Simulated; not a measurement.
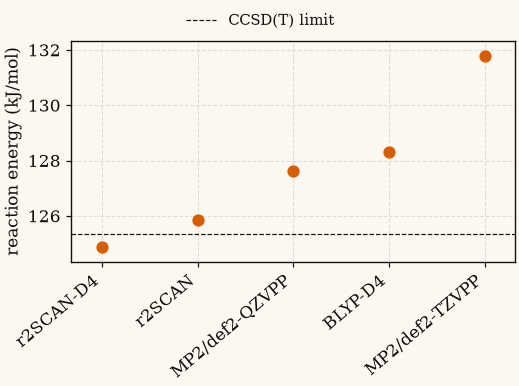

Electronic reaction energy of CH₃BFI (CB(F)I) + BH₃ (B) → CH₅B₂I (BB(C)I) + HF (F) (SMILES in brackets) at several levels (functionals in def2-TZVPP unless a basis is named), isolated molecules at PBE0-D4 triple-zeta geometries, minima by their frequencies, no zero-point or thermal terms. The line is frozen-core CCSD(T) at the basis limit (MP2 extrapolated from triple and quadruple zeta, plus CCSD(T) less MP2 in a smaller set). No dispersion term is added to r2SCAN. The distance of MP2/def2-QZVPP and MP2/def2-TZVPP to the limit includes basis error. Core potentials past Kr. The limit lies 7.3 kJ/mol from CCSD(T)/def2-TZVPP, so the line itself is uncertain by a part of that.

What range do the values span, the line included?

Answer. From 124.9 kJ/mol (r2SCAN-D4) to 131.8 kJ/mol (MP2/def2-TZVPP).

Which level comes closest to the line (CCSD(T) limit), and which misses most?

Answer. Closest r2SCAN-D4 (124.9 kJ/mol) and r2SCAN (125.8 kJ/mol), against 125.3 kJ/mol; farthest MP2/def2-TZVPP (131.8 kJ/mol).

Known limits of this run: outer-core shells are correlated without core-valence functions, which makes the correlated values less sure; spin-orbit coupling is left out, and with I it can shift these values.
